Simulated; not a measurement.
# Σ3 (111) boundary in fcc Al: structure and resistance, part 3 of 3

Aim: the relaxed structure and the specific resistance of the Σ3 (111) boundary in fcc Al.

unnamed code; plane-wave DFT, PBE, PAW files; relaxation of a bicrystal slab with its lowest layers held; PAW set soft_1 (the session's first sound run).

So far. Step 3 (Transmission across the boundary): Over the solved energies the transmission per spin lies between 1.12 and 1.19, out of 1.35 channels of the lead on average (up to 1.37). Step 4 (Specific resistance): Averaged over the energies near the Fermi level, 85.2 % of the channels pass, which makes 0.117 fΩ m².

## (5) Single-crystal slab for reference

This step: plane-wave DFT, PBE, PAW files; relaxation of a single-crystal slab with its lowest layers held; PAW set soft_1.

System of this step: Al slab, plane (1, 1, 1). The cell holds 8 atoms: 8 Al. Cell: a = 2.862 Å, b = 2.862 Å, c = 27.360 Å, α = 90.0°, β = 90.0°, γ = 120.0°. It derives from Al. Vacuum lies along c.

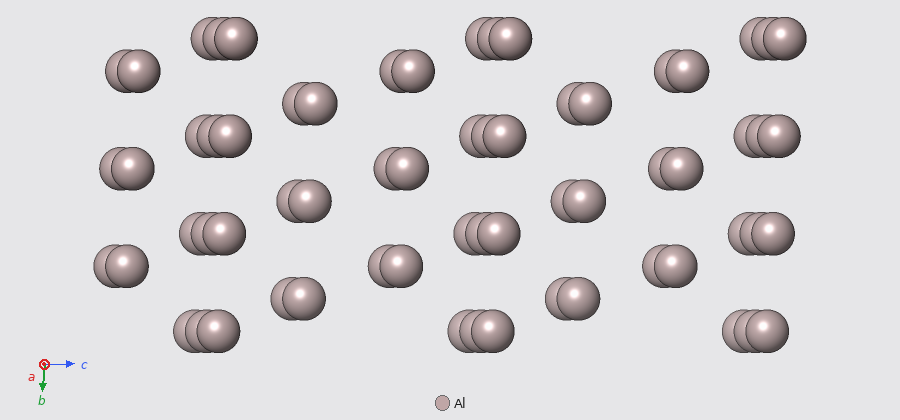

The cell of this step (aluminium light grey). 2×3×1 cells are drawn. Some periodic images of atoms are drawn too.

File input.yaml:

```yaml
crystal:
  lattice:
    - [2.862347037, 0.0, 0.0]
    - [-1.4311735185, 2.4788652485, 0.0]
    - [0.0, 0.0, 27.3596759844]
  atoms:
    - { symbol: Al, position: [0.6666666667, 0.3333333334, 0.1827507023] }
    - { symbol: Al, position: [0.0, 1.0e-10, 0.2681719101] }
    - { symbol: Al, position: [0.3333333334, 0.6666666667, 0.353593118] }
    - { symbol: Al, position: [0.6666666667, 0.3333333334, 0.4390143258] }
    - { symbol: Al, position: [0.0, 0.0, 0.5244355337] }
    - { symbol: Al, position: [0.3333333333, 0.6666666667, 0.6098567416] }
    - { symbol: Al, position: [0.6666666667, 0.3333333333, 0.6952779494] }
    - { symbol: Al, position: [0.0, 0.0, 0.7806991573] }
kpoints:
  mp_grid: { grid: [9, 9, 1] }
hamiltonian:
  xc: pbe
  pseudopotentials: { kind: paw, paw: { folder: soft_1 } }
scf:
  occupations: { method: fermi_dirac, width: 0.1 }
relax:
  f_tol: 0.03
  max_steps: 80
  constraints: [{ sites: [0, 1] }]
```

The run is started by

```sh
$ dft run input.yaml --threads 8 --pin off --max-ram 15360MiB --backend cpu --events-out ev --progress --plain --runs-dir out
```

Numbers of over 12 decimals in the logs are rounded to 6 here.

The log of the run:

```text
Warning: crystal.symmetry: narrowed to the stabiliser of the relax constraints — unitary ops 12 → 6; lowered at sites 0, 1, 6, 7 (the operations that carried what is held of a site onto what its image site leaves free; the constrained walk keeps no symmetry that its constraints do not admit)
[...]
Crystal: 8 atoms, lattice volume = 194.127 Å³
Basis set: ecut = 420 eV, 3823 PW (Γ), exchange–correlation on 40×40×384 points (8 copies of the dense FFT grid, shifted against one another)
Bands: 20, of which v1, the nominal top of the filled ones, is band 12 counted from 1 (11 counted from 0)
Symmetry: 6 space group operations
k-points: 12 of 81 (time reversal used)
[...]
SCF iter   1: F=—  HF=-4300.094595 eV  |F-HF|=—  |Δ(HF+E_count)|=         —  Δρ=2.14e-2  dr2=1.19e1  ethr=3.10e-3  ⟨swp⟩=9.6  Hψ=1727  notcnv=0  defer=1
[...]
SCF iter   6: F=-4299.283476 eV  HF=-4299.283478 eV  |F-HF|=2.63e-6  |Δ(HF+E_count)|=   1.28e-6  Δρ=2.00e-5  dr2=3.57e-6  ethr=9.38e-8  ⟨swp⟩=5.0  Hψ=836  notcnv=0
SCF 1 converged in 6 iterations: F = -4299.283476 eV  dr2 = 3.57e-6
[...]
relax step   1: F+E_penalty+E_count = -4299.28347571 eV  Δ(F+E_penalty+E_count) = +0.000e0 eV  max|allowed force component| = 1.103e-1 eV/Å  Δτ_max = 0.0000 Å  (6 SCF iters, dr2 threshold 2.25e-5 eV, accepted)
[...]
SCF iter   6: F=-4299.285902 eV  HF=-4299.285902 eV  |F-HF|=1.66e-8  |Δ(HF+E_count)|=   1.75e-8  Δρ=1.44e-6  dr2=2.01e-8  ethr=4.17e-10  ⟨swp⟩=5.0  Hψ=762  notcnv=0
SCF 2 converged in 6 iterations: F = -4299.285902 eV  dr2 = 2.01e-8
[...]
relax step   2: F+E_penalty+E_count = -4299.28590180 eV  Δ(F+E_penalty+E_count) = -2.426e-3 eV  max|allowed force component| = 4.607e-2 eV/Å  Δτ_max = 0.0532 Å  (6 SCF iters, accepted)
SCF iter   1: F=—  HF=-4299.286166 eV  |F-HF|=—  |Δ(HF+E_count)|=         —  Δρ=1.60e-4  dr2=9.64e-4  ethr=4.24e-5  ⟨swp⟩=2.8  Hψ=554  notcnv=0  defer=13
[...]
SCF iter   5: F=-4299.286114 eV  HF=-4299.286114 eV  |F-HF|=1.31e-9  |Δ(HF+E_count)|=   1.74e-8  Δρ=6.72e-7  dr2=2.10e-9  ethr=4.17e-10  ⟨swp⟩=4.6  Hψ=751  notcnv=0
SCF 3 converged in 5 iterations: F = -4299.286114 eV  dr2 = 2.10e-9
relax step   3: F+E_penalty+E_count = -4299.28611361 eV  Δ(F+E_penalty+E_count) = -2.118e-4 eV  max|allowed force component| = 2.841e-3 eV/Å  Δτ_max = 0.0065 Å  (5 SCF iters, accepted)
SCF converged after 5 iterations
Free energy (F): -4299.286114 eV
[...]
Internal energy: -4299.177351 eV  (E = F + TS)
E sigma→0 (E₀):  -4299.231732 eV
Entropy (-TS):   -0.108763 eV (-13.595 meV/atom)
Fermi energy:    4.129855 eV
[...]
--- Forces (eV/Å), atoms counted from 1 ---
  atom   1  Al     0.00000000    -0.00000000    -0.10889185
  atom   2  Al     0.00000000    -0.00000000     0.10883357
  atom   3  Al    -0.00000000     0.00000000    -0.00096478
  atom   4  Al     0.00000000    -0.00000000     0.00042772
  atom   5  Al     0.00000000     0.00000000    -0.00072738
  atom   6  Al     0.00000000     0.00000000    -0.00284079
  atom   7  Al    -0.00000000     0.00000000     0.00236704
  atom   8  Al     0.00000000     0.00000000     0.00179664
  max |Σ_I F_I| component: 1.75e-7 eV/Å
--- Relaxed structure (3 steps of the walk, 3 accepted, 0 SCFs on fresh bases) ---
  F+E_penalty+E_count = -4299.28611361 eV   max|allowed force component| = 2.841e-3 eV/Å
  atoms:
    - { symbol: Al, position: [0.666667, 0.333333, 0.182750702275] }
    - { symbol: Al, position: [4.224111952157742e-18, -1.1026942797552677e-17, 0.268171910125] }
    - { symbol: Al, position: [0.333333, 0.666667, 0.353712] }
    - { symbol: Al, position: [0.666667, 0.333333, 0.438937] }
    - { symbol: Al, position: [-5.038265329343694e-18, -2.263994997381207e-18, 0.524427] }
    - { symbol: Al, position: [0.333333, 0.666667, 0.609629] }
    - { symbol: Al, position: [0.666667, 0.333333, 0.695399] }
[...]
```

The job ended after 2.8 s (8 threads of Arm Neoverse N1, shared host; peak memory 0.48 GiB).

Step by step:

| step | energy less that of the first step (eV) | largest force component (eV/Å) |
| --- | --- | --- |
| 1 | 0.0000 | 0.1103 |
| 2 | -0.0024 | 0.0461 |
| 3 | -0.0026 | 0.0028 |

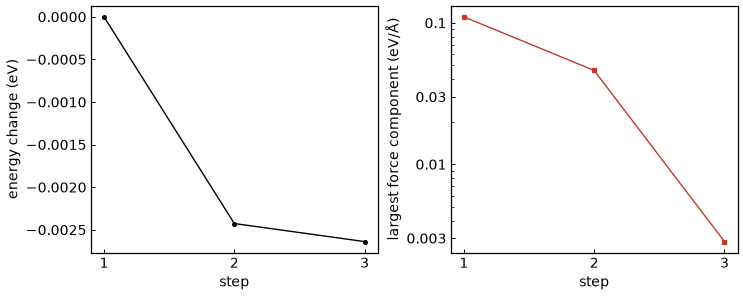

Energy and largest force along the relaxation.

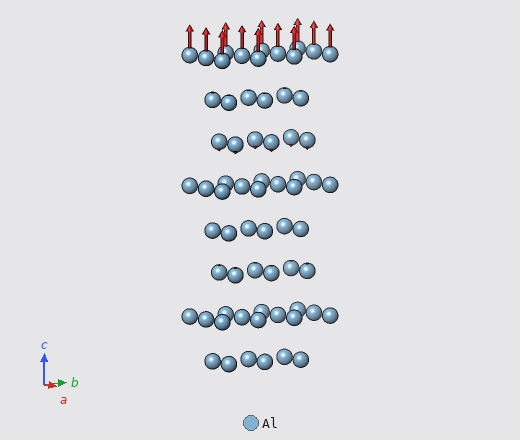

Displacements in the relaxation, exaggerated; the longest in the cell stands for 0.05 Å. 2×3×1 cells are drawn. Some periodic images of atoms are drawn too.

The atoms that moved most (Å):

| atom | dx | dy | dz | length |
| --- | --- | --- | --- | --- |
| Al8 | 0.000 | 0.000 | 0.048 | 0.048 |
| Al6 | 0.000 | 0.000 | -0.006 | 0.006 |

The relaxed structure:

```xyz
8
Lattice="2.8623 0.0000 0.0000 -1.4312 2.4789 0.0000 0.0000 0.0000 27.3597" Properties=species:S:1:pos:R:3
Al    1.4312    0.8263    5.0000
Al    0.0000    0.0000    7.3371
Al    0.0000    1.6526    9.6774
Al    1.4312    0.8263   12.0092
Al    0.0000    0.0000   14.3482
Al    0.0000    1.6526   16.6793
Al    1.4312    0.8263   19.0259
Al    0.0000    0.0000   21.4081
```

This step gave:

- free energy: -4299.2861 eV
- energy at zero smearing: -4299.2317 eV
- Fermi energy: 4.130 eV

The largest force component on a free atom ends at 0.0028 eV/Å, under the tolerance of 0.03, after 3 steps.

## (6) Bulk reference

This step: plane-wave DFT, PBE, PAW files; bulk reference; PAW set soft_1.

System of this step: Al. The structure is cubic, space group Fm-3m (No. 225). The conventional cell has a = 4.048 Å, b = 4.048 Å, c = 4.048 Å, α = 90.00°, β = 90.00°, γ = 90.00°. Nearest to Al lie 12 Al at 2.86 Å.

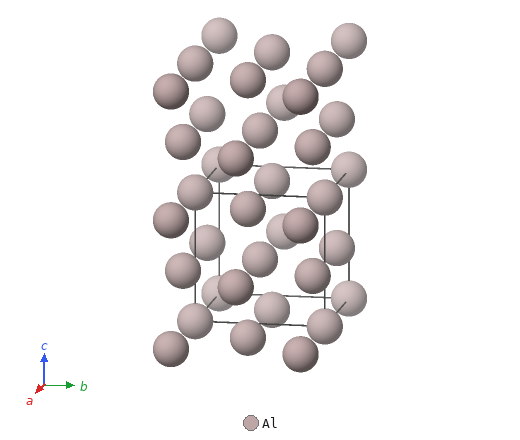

The cell of this step (aluminium light grey). 2×1×2 conventional cells are drawn. Some periodic images of atoms are drawn too.

input.yaml, the sections that differ from step 5:

```yaml
crystal:
  lattice:
    - [0.0, 2.023985, 2.023985]
    - [2.023985, 0.0, 2.023985]
    - [2.023985, 2.023985, 0.0]
  atoms:
    - { symbol: Al, position: [0.0, 0.0, 0.0] }
kpoints:
  mp_grid: { grid: [18, 18, 18] }
# hamiltonian, scf: as in step 5
# relax: removed
```

The log of the run:

```text
[...]
Crystal: 1 atoms, lattice volume = 16.583 Å³
Basis set: ecut = 420 eV, 331 PW (Γ)
Bands: 6, of which v1, the nominal top of the filled ones, is band 2 counted from 1 (1 counted from 0)
Symmetry: 48 space group operations
[...]
k-points: 195 of 5832
[...]
SCF iter   1: F=—  HF=-537.541617 eV  |F-HF|=—  |Δ(HF+E_count)|=         —  Δρ=2.25e-2  dr2=8.96e-2  ethr=3.10e-3  ⟨swp⟩=4.3  Hψ=9770  notcnv=0
[...]
SCF iter   5: F=-537.508360 eV  HF=-537.508360 eV  |F-HF|=7.56e-11  |Δ(HF+E_count)|=   4.82e-8  Δρ=1.70e-6  dr2=2.71e-10  ethr=2.71e-9  ⟨swp⟩=1.0  Hψ=2876  notcnv=0
SCF 1 converged in 5 iterations: F = -537.508360 eV  dr2 = 2.71e-10
[...]
SCF converged after 5 iterations
Free energy (F): -537.508360 eV
[...]
Internal energy: -537.493812 eV  (E = F + TS)
E sigma→0 (E₀):  -537.501086 eV
Entropy (-TS):   -0.014548 eV (-14.548 meV/atom)
Fermi energy:    7.869441 eV
[...]
```

Run time: 0.47 s. Hardware: 8 threads; peak memory 0.25 GiB.

Numbers from this step:

| Quantity | Value |
| --- | --- |
| free energy | -537.5084 eV |
| energy at zero smearing | -537.5011 eV |
| Fermi energy | 7.869 eV |

## (7) Boundary energy

This step: plane-wave DFT, PBE, PAW files; bicrystal less single-crystal slab less bulk atoms, a boundary area; PAW set soft_1.

Numbers from this step:

| Property | Result |
| --- | --- |
| excess energy of the cell | 0.02237 eV |
| boundary energy | 0.05051 J/m² |

The boundary costs 0.051 J/m².

By hand: 0.0224 eV / 7.095 Å² × 16.02 = 0.0505 J/m².

## (8) Outcome

* specific resistance of the boundary: 0.117 fΩ m²
* share of channels that pass: 0.852
* boundary energy: 0.0505 J/m²

The boundary has a specific resistance of 0.12 fΩ m² and an energy of 0.051 J/m². The boundary reflects 15 % of the channels; 0.12 fΩ m² is 1.2×10⁻¹² Ω·cm². That equals the resistance of 4.3 nm of bulk Al at 300 K (measured 2.733 µΩ cm, CRC Handbook of Chemistry and Physics, 84th ed., 2003, Electrical Resistivity of Pure Metals).

[Logs are printed without paths, hosts, clocks, repeated set-up lines and the standing remarks that a program may print on its own settings, such as how far it seeks lower states.]

[Hosts, paths, dates, database ids (printed as entryN), source tags and the programs' standing remarks are cut or masked in the printed files.]
